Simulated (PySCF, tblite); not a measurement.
# Te₄ (+2): geometry, vibrations, single-point energies

Aim: compute the geometry, vibrations, single-point energies of Te₄ (+2).

Computed with tblite 0.8.0 and PySCF 2.14.0 and routines of our own; the level stands in each step. Atoms count from 0.

4 further runs of the same task are left out: 4 for a known fault of the program.

### Step 1. The starting structure

4 atoms, charge 2, multiplicity 1; geometry from: start built from the parent or by distance geometry.

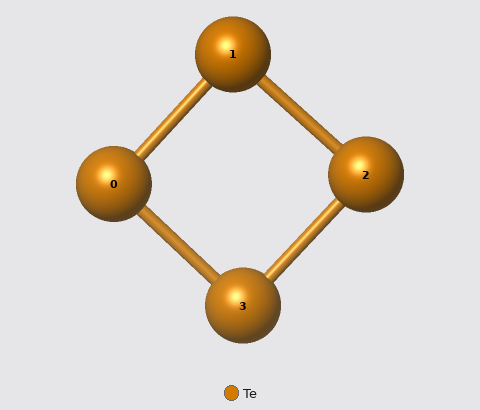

The starting geometry (tellurium orange).

### Step 2. Relaxing the molecule with GFN2-xTB

The job: settings as JSON, then the geometry in Å.

```
{"job": {"kind": "relax", "xc": "GFN2-xTB", "basis": "xTB"}, "charge": 2, "multiplicity": 1}
Te    -1.751200     0.045900    -0.750700
Te    -0.757300    -0.182200     1.733600
Te     1.785400    -0.060800     0.748700
Te     0.743600     0.206600    -1.777400
```

The run is started by

```
$ OMP_NUM_THREADS=1 python redox_run.py task.json out
```

This one command runs all jobs of the session in turn.

Standard output:

```text
step      E/eV     max force
  0    -306.22996    0.435
  1    -306.23512    0.303
  2    -306.24094    0.059
  3    -306.24105    0.040
  4    -306.24112    0.021
  5    -306.24115    0.014
  6    -306.24116    0.014
  7    -306.24118    0.016
  8    -306.24122    0.020
  9    -306.24126    0.021
 10    -306.24129    0.014
 11    -306.24130    0.005
```

Along the way:

```csv
step,energy from step 0 (eV),largest force (eV/Å)
0,0.0000,0.4350
1,-0.0052,0.3026
2,-0.0110,0.0588
3,-0.0111,0.0400
4,-0.0112,0.0206
5,-0.0112,0.0136
6,-0.0112,0.0142
7,-0.0112,0.0158
8,-0.0113,0.0196
9,-0.0113,0.0215
10,-0.0113,0.0139
11,-0.0113,0.0054
```

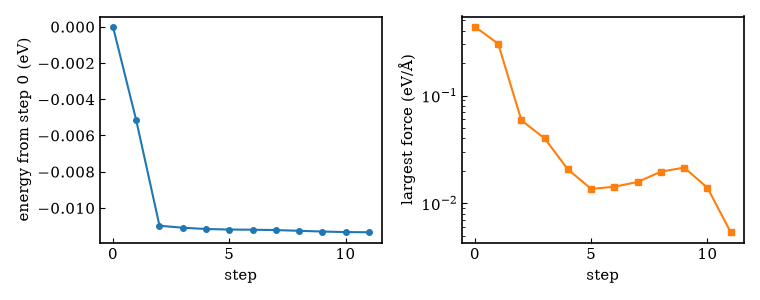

Energy and force, step by step.

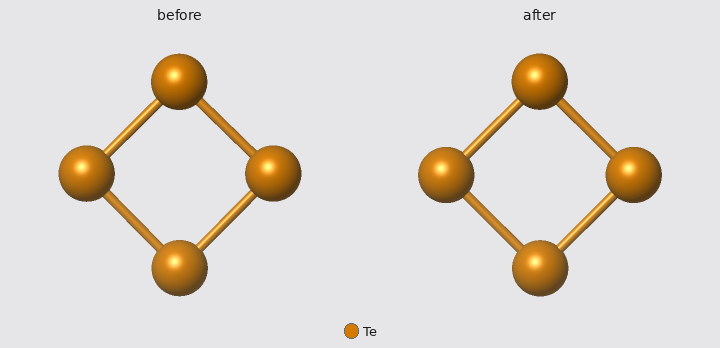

Before and after, at one scale.

Distances of close pairs at the start and the end, largest changes first:

```csv
bond,before (Å),after (Å),change (Å)
Te0–Te1,2.685,2.725,+0.039
Te0–Te3,2.703,2.725,+0.022
Te2–Te3,2.746,2.725,-0.021
Te1–Te2,2.729,2.725,-0.005
```

The final coordinates are the input of the step that follows.

### Step 3. Harmonic vibrations with GFN2-xTB

The job: settings as JSON, then the geometry in Å.

```
{"job": {"kind": "ir", "xc": "GFN2-xTB", "basis": "xTB"}, "charge": 2, "multiplicity": 1}
Te    -1.767239     0.055552    -0.762989
Te    -0.748514    -0.192669     1.751801
Te     1.777564    -0.051146     0.740178
Te     0.758657     0.197798    -1.774698
```

Standard output:

```text
mode    cm-1     km/mol
  1      55.3      0.00
  2      93.1      0.00
  3     184.4     43.63
  4     184.4     43.51
  5     212.7      0.00
  6     215.8      0.00
ZPE 5.657  H(298)-E 25.603  G(298)-E -84.961 kJ/mol  S 370.83 J/(mol K)
```

The strongest bands and the atoms that carry them (share of the mass-weighted mode):

```csv
cm⁻¹,km/mol,atoms
184,43.6,"Te2 25 %, Te3 25 %, Te1 25 %, Te0 25 %"
184,43.5,"Te2 25 %, Te3 25 %, Te1 25 %, Te0 25 %"
```

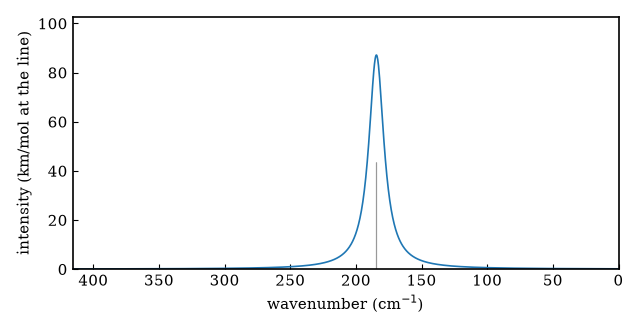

The infrared spectrum from these modes, unscaled. Lines are broadened to a width of 14 cm⁻¹ (Lorentzian).

### Step 4. Relaxing the molecule at BP86-D3(BJ)/def2-SVP

The job: settings as JSON, then the geometry in Å.

```
{"job": {"xc": "BP86", "basis": "def2-SVP", "d3": "d3bj", "grid": 1, "kind": "geom"}, "charge": 2, "multiplicity": 1}
Te    -1.767239     0.055552    -0.762989
Te    -0.748514    -0.192669     1.751801
Te     1.777564    -0.051146     0.740178
Te     0.758657     0.197798    -1.774698
```

Standard output:

```text
step   0  E = -1072.02204526  max force = 0.006925
step   1  E = -1072.02270353  max force = 0.000686
step   2  E = -1072.02287147  max force = 0.001287
step   3  E = -1072.02286241  max force = 0.000477
step   4  E = -1072.02285943  max force = 0.000092
optimisation converged
```

Run time: 54 s. Hardware: 1 thread of Arm Neoverse V1, shared host.

Relaxation path:

```csv
step,energy from step 0 (eV),largest force component (eV/Å)
0,0.0000,0.3561
1,-0.0179,0.0353
2,-0.0225,0.0662
3,-0.0222,0.0245
4,-0.0222,0.0047
```

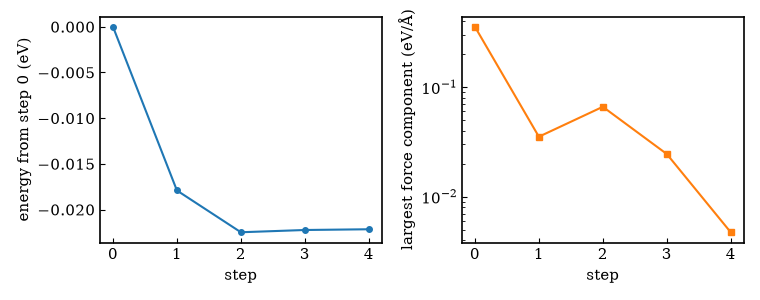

Energy and largest force along the relaxation.

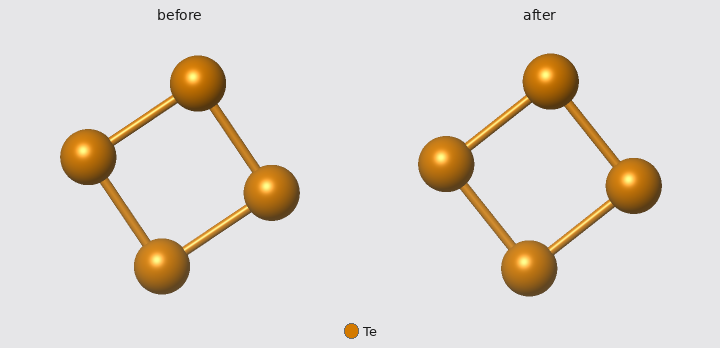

The geometry before (left) and after (right).

Distances of close pairs at the start and the end, largest changes first:

```csv
bond,before (Å),after (Å),change (Å)
Te0–Te3,2.725,2.751,+0.026
Te1–Te2,2.725,2.751,+0.026
Te0–Te1,2.725,2.750,+0.026
Te2–Te3,2.725,2.750,+0.026
```

The end geometry stands in the next job.

```csv
at the end point,value
point group (found at 0.08 Å tolerance),D4h
"rotational constants (GHz, main isotopes)","0.514, 0.514, 0.257"
```

### Step 5. Single point (Te₄ (+2)): PBE0-D3(BJ)/ma-def2-SVP

Geometry: BP86-D3(BJ)/def2-SVP.

The job: settings as JSON, then the geometry in Å.

```
{"job": {"kind": "sp", "xc": "PBE0", "basis": "ma-def2-SVP", "d3": "d3bj", "grid": 2}, "charge": 2, "multiplicity": 1}
Te    -1.839670     0.107495    -0.619399
Te    -0.610784    -0.200585     1.821892
Te     1.849870    -0.102603     0.596513
Te     0.620988     0.205461    -1.844776
```

Standard output:

```text
coarse grid: 32104 points
cycle   1  E = -1068.6171900720  dE = -1.103e+02  |g| = 4.223e+00  |ddm| = 1.909e+01
cycle   2  E = -1069.8709624668  dE = -1.254e+00  |g| = 2.619e+00  |ddm| = 1.646e+01
cycle   3  E = -1071.3747678730  dE = -1.504e+00  |g| = 6.047e-01  |ddm| = 4.848e+00
cycle   4  E = -1071.5072829112  dE = -1.325e-01  |g| = 1.330e-01  |ddm| = 1.126e+00
cycle   5  E = -1071.5134534819  dE = -6.171e-03  |g| = 9.320e-03  |ddm| = 2.320e-01
cycle   6  E = -1071.5134539625  dE = -4.806e-07  |g| = 8.057e-03  |ddm| = 2.762e-02
cycle   7  E = -1071.5134807859  dE = -2.682e-05  |g| = 1.002e-03  |ddm| = 1.463e-02
cycle   8  E = -1071.5134809349  dE = -1.490e-07  |g| = 9.045e-04  |ddm| = 3.166e-03
final grid: 56176 points
cycle   9  E = -1071.5133253206  dE =  3.645e-06  |g| = 2.960e-03  |ddm| = 6.531e-03
cycle  10  E = -1071.5132852916  dE =  4.003e-05  |g| = 9.710e-03  |ddm| = 2.123e-02
cycle  11  E = -1071.5133294171  dE = -4.413e-05  |g| = 8.600e-05  |ddm| = 1.628e-02
cycle  12  E = -1071.5133294200  dE = -2.933e-09  |g| = 1.688e-05  |ddm| = 1.579e-04
converged SCF energy = -1071.5133294200
```

It took 5.2 s on 1 thread of Arm Neoverse V1, shared host; peak memory 0.52 GiB.

### Step 6. Single point (Te₄+ (doublet)): PBE0-D3(BJ)/ma-def2-SVP

Geometry: BP86-D3(BJ)/def2-SVP, that of another charge or spin state.

The job: settings as JSON, then the geometry in Å.

```
{"job": {"kind": "sp", "xc": "PBE0", "basis": "ma-def2-SVP", "d3": "d3bj", "grid": 2}, "charge": 1, "multiplicity": 2}
Te    -1.839670     0.107495    -0.619399
Te    -0.610784    -0.200585     1.821892
Te     1.849870    -0.102603     0.596513
Te     0.620988     0.205461    -1.844776
```

Standard output:

```text
final grid: 56176 points
cycle   1  E = -1071.9417771106  dE = -4.297e-03  |g| = 1.022e-01  |ddm| = 4.855e-01
cycle   2  E = -1071.9407796804  dE =  9.974e-04  |g| = 1.064e-01  |ddm| = 3.621e-01
cycle   3  E = -1071.9485557741  dE = -7.776e-03  |g| = 6.393e-03  |ddm| = 1.696e-01
cycle   4  E = -1071.9485765058  dE = -2.073e-05  |g| = 4.809e-04  |ddm| = 1.182e-02
cycle   5  E = -1071.9485767879  dE = -2.821e-07  |g| = 8.558e-05  |ddm| = 1.518e-03
cycle   6  E = -1071.9485768000  dE = -1.214e-08  |g| = 4.159e-05  |ddm| = 3.900e-04
cycle   7  E = -1071.9485768014  dE = -1.374e-09  |g| = 1.744e-05  |ddm| = 9.882e-05
converged SCF energy = -1071.9485768014
```

Run time: 5.8 s. Hardware: 1 thread of Arm Neoverse V1, shared host; peak memory 0.54 GiB.

### Step 7. Relaxing the molecule with GFN2-xTB

This step treats Te4+ (doublet), labelled `[Te]1[Te][Te+][Te]1` (the label fixes atoms and charge, not where charge and spin sit).

The job: settings as JSON, then the geometry in Å.

```
{"job": {"kind": "relax", "xc": "GFN2-xTB", "basis": "xTB"}, "charge": 1, "multiplicity": 2}
Te    -1.823400     0.101400    -0.624700
Te    -0.621500    -0.191900     1.798900
Te     1.867300    -0.110200     0.599700
Te     0.618500     0.220100    -1.865400
```

Standard output:

```text
step      E/eV     max force
  0    -326.23725    0.669
  1    -326.24923    0.499
  2    -326.26254    0.059
  3    -326.26275    0.029
  4    -326.26278    0.018
  5    -326.26281    0.005
```

Relaxation path:

```csv
step,energy from step 0 (eV),largest force (eV/Å)
0,0.0000,0.6688
1,-0.0120,0.4986
2,-0.0253,0.0592
3,-0.0255,0.0293
4,-0.0255,0.0178
5,-0.0256,0.0051
```

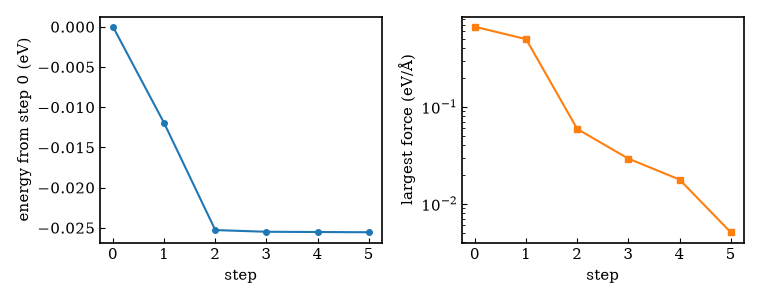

Energy and largest force along the relaxation.

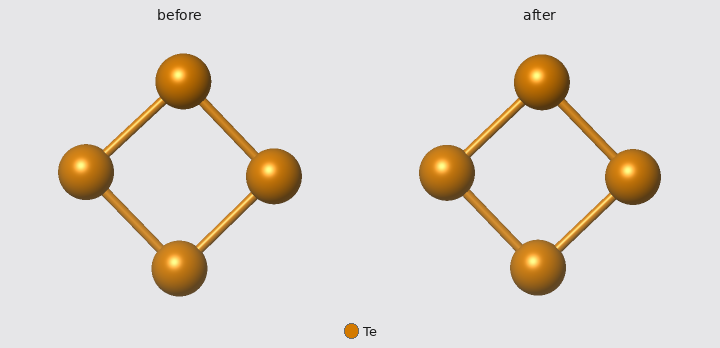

The geometry before (left) and after (right).

Distances of close pairs at the start and the end, largest changes first:

```csv
bond,before (Å),after (Å),change (Å)
Te2–Te3,2.783,2.725,-0.058
Te1–Te2,2.764,2.725,-0.039
Te0–Te3,2.742,2.725,-0.016
Te0–Te1,2.721,2.725,+0.004
```

The end geometry stands in the next job.

### Step 8. Infrared spectrum with GFN2-xTB

The job: settings as JSON, then the geometry in Å.

```
{"job": {"kind": "ir", "xc": "GFN2-xTB", "basis": "xTB"}, "charge": 1, "multiplicity": 2}
Te    -1.816646     0.102461    -0.629894
Te    -0.603538    -0.192149     1.792526
Te     1.836822    -0.106812     0.582489
Te     0.624234     0.215814    -1.836599
```

Standard output:

```text
mode    cm-1     km/mol
  1      33.5      0.00
  2      87.4      0.00
  3     200.9     20.82
  4     201.0     20.92
  5     219.0      0.00
  6     219.2      0.00
ZPE 5.748  H(298)-E 25.668  G(298)-E -86.710 kJ/mol  S 376.92 J/(mol K)
```

The strongest bands and the atoms that carry them (share of the mass-weighted mode):

```csv
cm⁻¹,km/mol,atoms
201,20.8,"Te0 25 %, Te3 25 %, Te1 25 %, Te2 25 %"
201,20.9,"Te0 25 %, Te1 25 %, Te3 25 %, Te2 25 %"
```

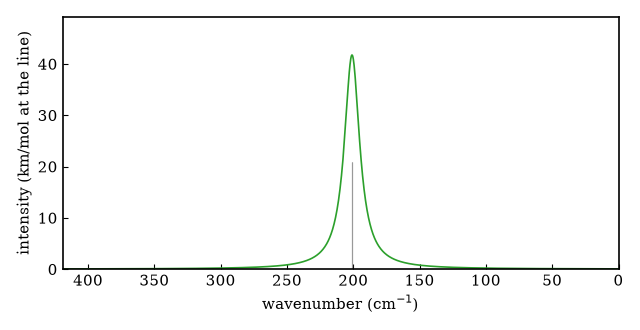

The infrared spectrum from these modes, unscaled. Lines are broadened to a width of 14 cm⁻¹ (Lorentzian).

(Part 1 of 2 ends here.)
